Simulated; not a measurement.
# C2H5AlO (SMILES C=C[O][AlH2]): what the fields show

Input file:

```
crystal:
  periodic: [false, false, false]
  atoms:
    - {symbol: C, position_ang: [0.933656, 1.691128, -0.174097]}
    - {symbol: C, position_ang: [0.215754, 0.670598, 0.274798]}
    - {symbol: O, position_ang: [-0.010911, -0.445687, -0.439942]}
    - {symbol: Al, position_ang: [-0.858053, -1.891196, -0.152426]}
    - {symbol: H, position_ang: [1.078558, 2.561262, 0.451078]}
    - {symbol: H, position_ang: [1.381872, 1.673745, -1.159865]}
    - {symbol: H, position_ang: [-0.232873, 0.694790, 1.269168]}
    - {symbol: H, position_ang: [-0.838559, -2.935577, -1.329174]}
    - {symbol: H, position_ang: [-1.580845, -2.065263, 1.243260]}
basis:
  gaussian: {orbitals: def2-TZVPP}
hamiltonian: {xc: pbe0, dispersion: d4}
output: {orbitals: {seedname: orbitals}}
```

Run with:

```sh
dft run in.yaml --threads 2 --pin off --events-out ev --progress --plain --max-ram 4352MiB
```

Geometry: PBE0-D4/def2-TZVP.

Computed with RKS PBE0-D4/def2-TZVPP.

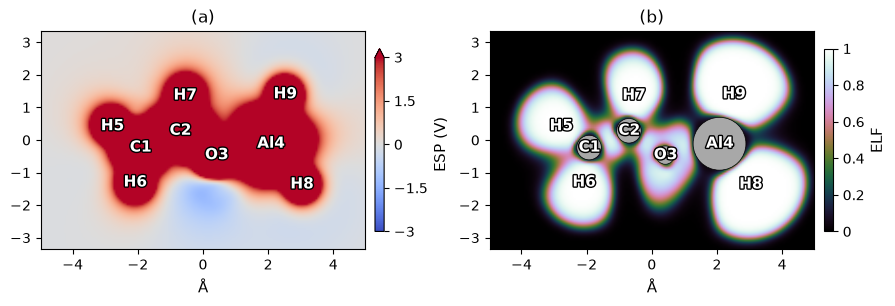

Figure 1. (a) molecular electrostatic potential; (b) electron localisation function on the molecular plane. Grey discs cover the atomic cores in the ELF map.

### Describe what can be read from this map.

- Atoms in the plane: C, O, Al and H.
- C–C (1.33 Å): the ELF peaks at about 0.95 between the atoms (a short, multiple covalent bond).
- C–O (1.34 Å): the ELF peaks at about 0.85 between the atoms, as expected for a shared but strongly polarised pair.
- Al–O (1.70 Å): the ELF peaks at about 0.85 in the valence shell of O, 0.6 Å from its nucleus, and is about 0.40 at the midpoint.
- C–H (1.08 Å): the ELF climbs to about 1 towards the hydrogen, as it does in any bond to H (an ordinary covalent bond to hydrogen).
- Al–H (1.57 Å): the ELF climbs to about 1 towards the hydrogen.
- The ELF also peaks beside O3, away from the bonds: lone-pair regions.
- In this plane, outside the dense part of the molecule, the potential is most negative (−1.3 V) near O3.

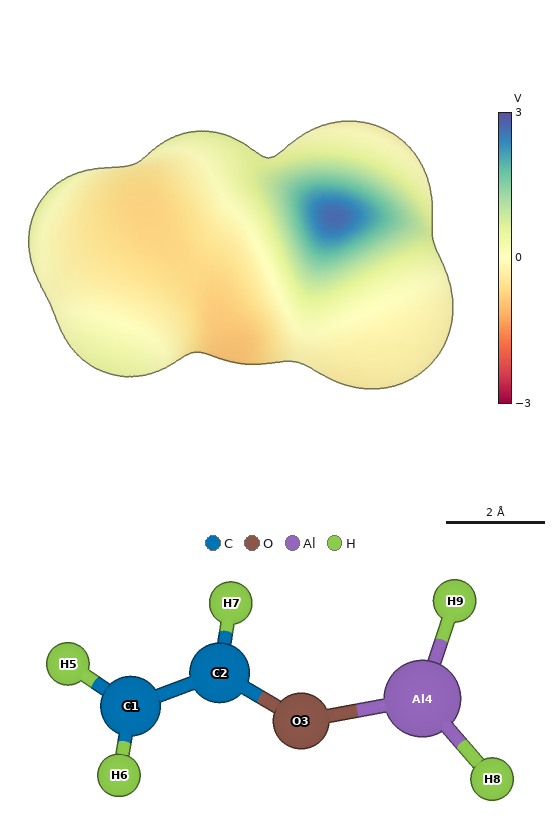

Figure 2. The electrostatic potential painted on the density surface at 0.001 e/bohr³, seen at a tilt; red is negative and blue positive. The bare structure is drawn below in the same view.

### Where is the surface potential most negative and most positive?

The most negative region (about −0.9 V) lies over O3, the most positive (about +2.6 V) over Al4.

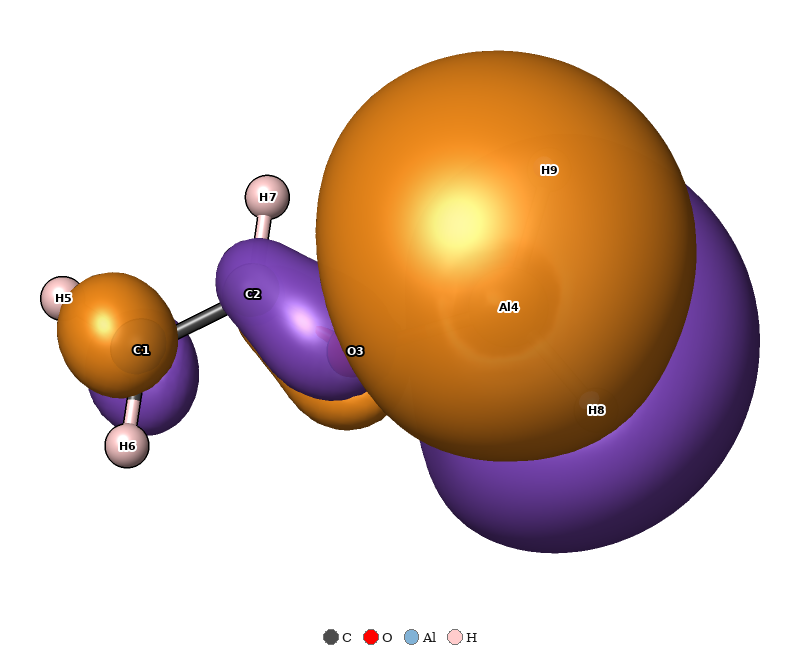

Figure 3. One frontier orbital at ±0.05 Å⁻³ᐟ² (orange and purple are the two phases), seen at a tilt.

### Which orbital is it: HOMO or LUMO?

The LUMO, at −1.29 eV. By Hirshfeld shares it lies mainly on Al4 (about 80 %); it changes sign across the molecular plane (π type).

The PBE0-D4/def2-TZVPP single point behind this (9 atoms in its input) took 3.2 s (wall time) on 2 threads of Arm Neoverse V1. The host was shared with other jobs. The program was a development build.
